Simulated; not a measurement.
BrFH$_{3}$NSi

Input

```
crystal:
  periodic: [false, false, false]
  atoms:
    - { symbol: "N", position_ang: [-0.0814, 1.0736, -0.0048] }
    - { symbol: Si, position_ang: [0.3762, -0.4876, 0.1823] }
    - { symbol: F, position_ang: [0.0706, -0.8647, 1.6947] }
    - { symbol: Br, position_ang: [-0.818, -1.6861, -1.1439] }
    - { symbol: H, position_ang: [-1.0399, 1.1933, 0.4061] }
    - { symbol: H, position_ang: [-0.2815, 1.297, -1.0088] }
    - { symbol: H, position_ang: [1.8352, -0.5935, -0.1712] }
magnetization:
  spin_polarized: true
basis:
  gaussian: { orbitals: def2-SVP }
hamiltonian:
  xc: pbe
  dispersion: d4
relax:
  f_tol: 0.02
  max_steps: 50
output:
  orbitals: {}
```

Launched as:

```sh
dft run input.yaml --threads 2 --pin off --max-ram 3072MiB --backend cpu --events-out ev --progress --plain --runs-dir out
```

The fields are those of the run's last geometry, not of the input's.

Theory: UKS PBE-D4/def2-SVP.

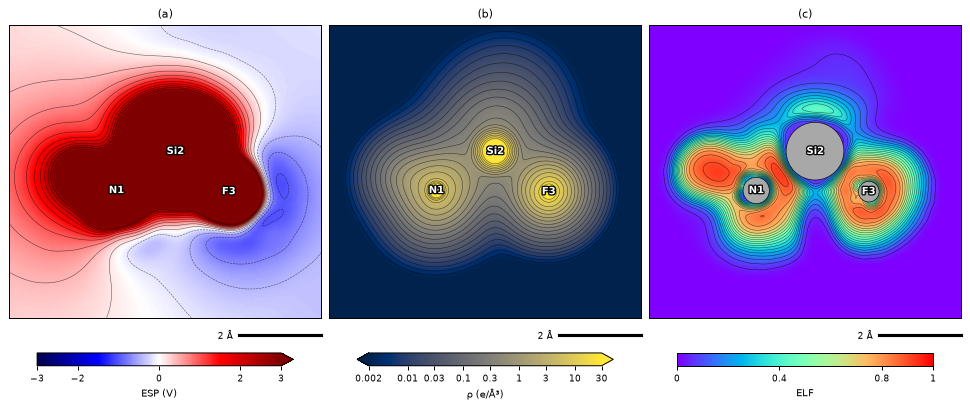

Figure 1. (a) molecular electrostatic potential; (b) total electron density; (c) ELF on the plane of atoms N1, Si2 and F3. Grey discs cover the atomic cores in the ELF map.

Read the bonding off the picture.

Atoms in the plane: N, Si and F. Si–F (1.63 Å): the density is about 1 e/Å³ at the midpoint; the ELF peaks at about 0.85 in the valence shell of F, 0.6 Å from its nucleus, and is about 0.50 at the midpoint. Si–N (1.71 Å): the density is about 1.1 e/Å³ at the midpoint; the ELF peaks at about 0.90 between the atoms: a polar covalent bond. The ELF also peaks beside F3, away from the bonds: lone-pair regions. In this plane, outside the dense part of the molecule, the potential is most negative (−1.0 V) near F3.

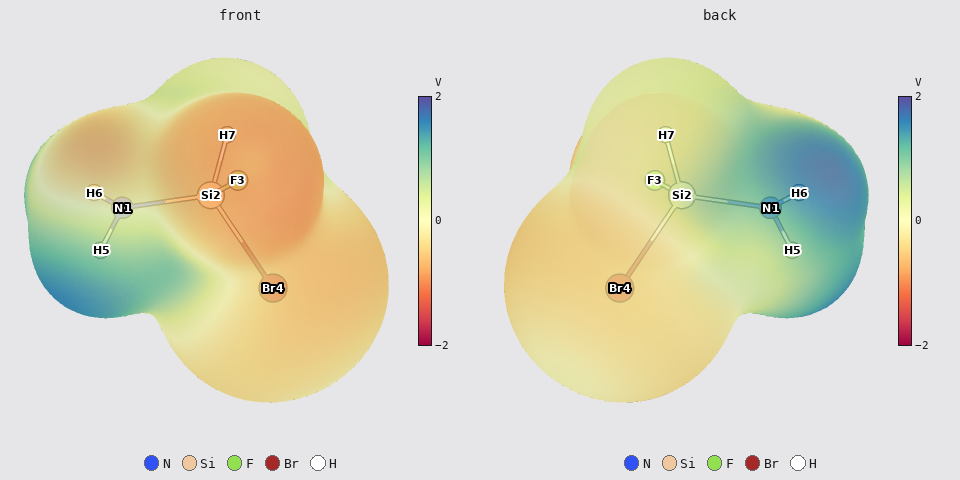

Figure 2. The molecular electrostatic potential painted on the density surface at 0.001 e/bohr³, seen from the front and from behind; red is negative and blue positive.

Where is the surface potential most negative and most positive?

The most negative region (about −0.9 V) lies over F3, the most positive (about +1.7 V) over H6.

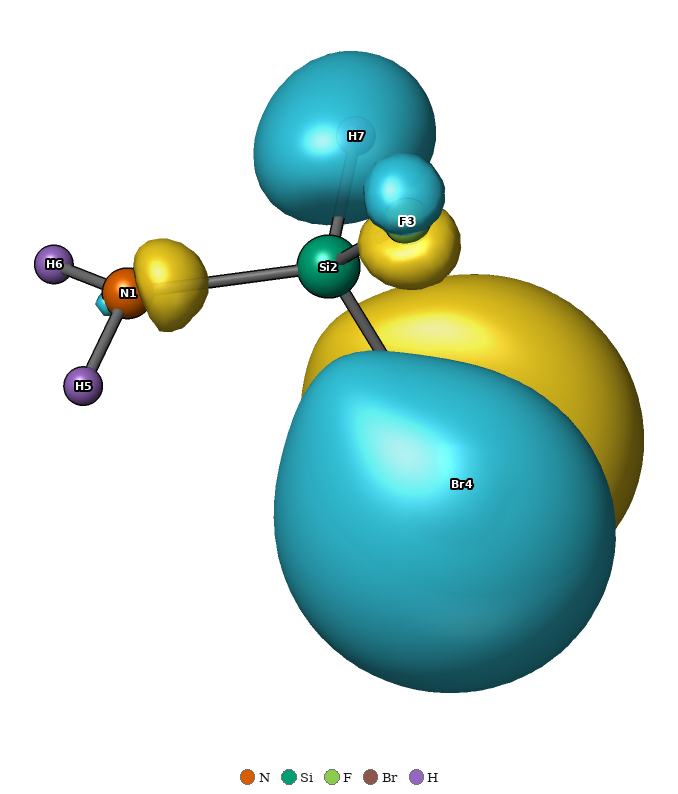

Figure 3. The HOMO−1 at ±0.08 Å⁻³ᐟ² (yellow and cyan are the two phases), seen across its widest extent.

Describe this orbital and give its energy.

By Hirshfeld shares it lies mainly on Br4 (about 85 %); largely a lone pair of Br4. Its energy is −7.08 eV.

The PBE-D4/def2-SVP relaxation behind this (7 atoms in its input) took 22 s of wall time on 2 threads of Intel Xeon Platinum 8488C (Sapphire Rapids), with a peak memory of 0.19 GiB. The host was shared, and the program was a development build.
